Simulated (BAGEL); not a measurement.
# C3H4F2 (SMILES F/C=C/CF): HF/STO-3G (density fitting with qzvpp-jkfit)

Aim: the vertical ionisation energy of C3H4F2 at HF/STO-3G (density fitting with qzvpp-jkfit), from 2 runs. 

The calculation is run with BAGEL 1.2.2.

1 further run of the same task is left out (set aside as unsound or not needed). Runs told in other sessions of the task aren't counted.

## 1. The structure to begin with

The species is C3H4F2 (9 atoms), meant as a singlet with charge 0. SMILES: `F/C=C/CF`. The coordinates come from a GFN2-xTB relaxation. This is one conformer, not always the lowest.

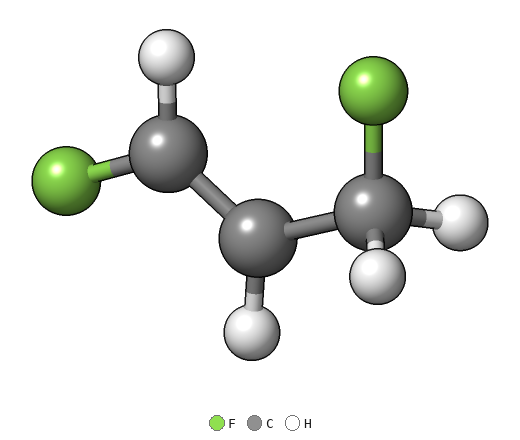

The structure, seen from a chosen angle (fluorine green, carbon grey, hydrogen white).

## 2. A single-point energy at HF/STO-3G (density fitting with qzvpp-jkfit)

The input, input.json:

```json
{ "bagel" : [

{
  "title" : "molecule",
  "basis" : "sto-3g",
  "df_basis" : "qzvpp-jkfit",
  "angstrom" : true,
  "geometry" : [
    { "atom" : "F", "xyz" : [       0.106490,       1.712920,       1.897720 ] },
    { "atom" : "C", "xyz" : [       0.084330,       1.141770,       0.685890 ] },
    { "atom" : "C", "xyz" : [      -0.028420,      -0.164490,       0.541730 ] },
    { "atom" : "C", "xyz" : [      -0.056610,      -0.846930,      -0.785020 ] },
    { "atom" : "F", "xyz" : [       0.055160,       0.043280,      -1.820550 ] },
    { "atom" : "H", "xyz" : [       0.169070,       1.862730,      -0.113280 ] },
    { "atom" : "H", "xyz" : [      -0.107530,      -0.812160,       1.401370 ] },
    { "atom" : "H", "xyz" : [      -1.001940,      -1.385880,      -0.928350 ] },
    { "atom" : "H", "xyz" : [       0.779440,      -1.551250,      -0.879520 ] }
  ]
},

{ "title" : "hf" },

{ "title" : "print", "file" : "orbitals.molden", "orbitals" : true }

]}
```

Started as:

```console
$ BAGEL_NUM_THREADS=1 BAGEL input.json > input.out
```

Output:

```text
* using 1 threads per process

  ===============================================================
  ===============================================================

  *** Geometry ***

  { "atom" : "F", "xyz" : [      0.201237,      3.236950,      3.586171 ] },
  { "atom" : "C", "xyz" : [      0.159361,      2.157633,      1.296144 ] },
  { "atom" : "C", "xyz" : [     -0.053706,     -0.310841,      1.023721 ] },
  { "atom" : "C", "xyz" : [     -0.106977,     -1.600466,     -1.483473 ] },
  { "atom" : "F", "xyz" : [      0.104237,      0.081787,     -3.440341 ] },
  { "atom" : "H", "xyz" : [      0.319496,      3.520050,     -0.214068 ] },
  { "atom" : "H", "xyz" : [     -0.203202,     -1.534760,      2.648206 ] },
  { "atom" : "H", "xyz" : [     -1.893392,     -2.618934,     -1.754327 ] },
  { "atom" : "H", "xyz" : [      1.472928,     -2.931438,     -1.662052 ] },

  Number of auxiliary basis functions:      451

  Since a DF basis is specified, we compute 2- and 3-index integrals:
    o Being stored without compression. Storage requirement is 0.003 GB

  Number of basis functions:       29
  Number of electrons      :       40

    * METHOD: MOLECULE                             0.14

  *** RHF ***

  === Nuclear Repulsion ===
   168.0105793981

      * DIIS with orbital gradients will be used.

  === RHF iteration (sto-3g) ===
      0       -310.45042895          0.01933297           0.02
      1       -310.55447735          0.00461471           0.01
      2       -310.56078006          0.00120711           0.02
      3       -310.56151004          0.00022731           0.02
      4       -310.56153446          0.00008090           0.02
      5       -310.56153707          0.00002000           0.02
      6       -310.56153728          0.00000488           0.02
      7       -310.56153729          0.00000124           0.02
      8       -310.56153729          0.00000029           0.01
      9       -310.56153729          0.00000009           0.01
     10       -310.56153729          0.00000002           0.02
     11       -310.56153729          0.00000001           0.02
    * SCF iteration converged.

    * Permanent dipole moment:
           (    0.036453,     0.378582,    -0.009309) a.u.

    * METHOD: HF                                   0.26

    * METHOD: PRINT                                0.00

  ===============================================================
```

It took 0.56 s on 1 thread of Arm Neoverse V2, shared host.

## 3. The doublet cation at the same level

The input, job.json:

```json
{ "bagel": [

{
  "title": "molecule",
  "basis": "sto-3g",
  "df_basis": "qzvpp-jkfit",
  "angstrom": "true",
  "geometry": [
    { "atom": "F", "xyz": [       0.106490,       1.712920,       1.897720 ] },
    { "atom": "C", "xyz": [       0.084330,       1.141770,       0.685890 ] },
    { "atom": "C", "xyz": [      -0.028420,      -0.164490,       0.541730 ] },
    { "atom": "C", "xyz": [      -0.056610,      -0.846930,      -0.785020 ] },
    { "atom": "F", "xyz": [       0.055160,       0.043280,      -1.820550 ] },
    { "atom": "H", "xyz": [       0.169070,       1.862730,      -0.113280 ] },
    { "atom": "H", "xyz": [      -0.107530,      -0.812160,       1.401370 ] },
    { "atom": "H", "xyz": [      -1.001940,      -1.385880,      -0.928350 ] },
    { "atom": "H", "xyz": [       0.779440,      -1.551250,      -0.879520 ] }
  ]
},

{ "title": "uhf", "charge": 1, "nopen": 1 },

{ "title": "print", "file": "orbitals.molden", "orbitals": "true" }

]}
```

Started as:

```console
$ BAGEL_NUM_THREADS=1 BAGEL job.json > job.out
```

Output:

```text
* using 1 threads per process

  ===============================================================
  ===============================================================

  *** Geometry ***

  { "atom" : "F", "xyz" : [      0.201237,      3.236950,      3.586171 ] },
  { "atom" : "C", "xyz" : [      0.159361,      2.157633,      1.296144 ] },
  { "atom" : "C", "xyz" : [     -0.053706,     -0.310841,      1.023721 ] },
  { "atom" : "C", "xyz" : [     -0.106977,     -1.600466,     -1.483473 ] },
  { "atom" : "F", "xyz" : [      0.104237,      0.081787,     -3.440341 ] },
  { "atom" : "H", "xyz" : [      0.319496,      3.520050,     -0.214068 ] },
  { "atom" : "H", "xyz" : [     -0.203202,     -1.534760,      2.648206 ] },
  { "atom" : "H", "xyz" : [     -1.893392,     -2.618934,     -1.754327 ] },
  { "atom" : "H", "xyz" : [      1.472928,     -2.931438,     -1.662052 ] },

  Number of auxiliary basis functions:      451

  Since a DF basis is specified, we compute 2- and 3-index integrals:
    o Being stored without compression. Storage requirement is 0.003 GB

  Number of basis functions:       29
  Number of electrons      :       40

    * METHOD: MOLECULE                             0.14

  *** Open-shell HF ***

  === Nuclear Repulsion ===
   168.0105793981

      * DIIS with orbital gradients will be used.

  === UHF iteration (sto-3g) ===
      0       -310.10334874          0.05075844           0.04
      1       -310.26687216          0.01926599           0.04
      2       -310.28855928          0.00773626           0.03
      3       -310.29226114          0.00138473           0.04
      4       -310.29274912          0.00035713           0.04
      5       -310.29279476          0.00016445           0.03
      6       -310.29280863          0.00006999           0.03
      7       -310.29281094          0.00005023           0.04
      8       -310.29281268          0.00002605           0.04
      9       -310.29281327          0.00001678           0.03
     10       -310.29281359          0.00000438           0.04
     11       -310.29281362          0.00000140           0.04
     12       -310.29281362          0.00000080           0.03
     13       -310.29281363          0.00000047           0.03
     14       -310.29281363          0.00000023           0.04
     15       -310.29281363          0.00000009           0.04
     16       -310.29281363          0.00000006           0.03
     17       -310.29281363          0.00000003           0.04
     18       -310.29281363          0.00000001           0.04
    * SCF iteration converged.

    * S^2 (UHF) is 0.7587

    * Permanent dipole moment:
           (    0.052242,     0.268814,    -0.925154) a.u.

    * METHOD: UHF                                  0.71

    * METHOD: PRINT                                0.00

  ===============================================================
```

Wall time 1 s (1 thread of Arm Neoverse V2, shared host).

## 4. What came out

At HF/STO-3G (density fitting with qzvpp-jkfit):

| quantity | value |
| --- | --- |
| singlet C3H4F2: total energy | -310.56154 Eh |
| singlet C3H4F2: dipole moment | 0.97 D |
| singlet C3H4F2: HOMO energy | -8.17 eV |
| singlet C3H4F2: LUMO energy | 8.40 eV |
| singlet C3H4F2: HOMO–LUMO gap | 16.57 eV |
| doublet cation: total energy | -310.29281 Eh |
| doublet cation: ⟨S²⟩ | 0.759 |
| vertical ionisation energy (to the doublet cation) | 7.312 eV |

What this shows: The vertical ionisation energy comes to 7.31 eV (169 kcal/mol). The negative HOMO energy of the first species, 8.17 eV, lies 0.86 eV above that difference. In a minimal basis such a difference can be off by several eV, whatever the method.
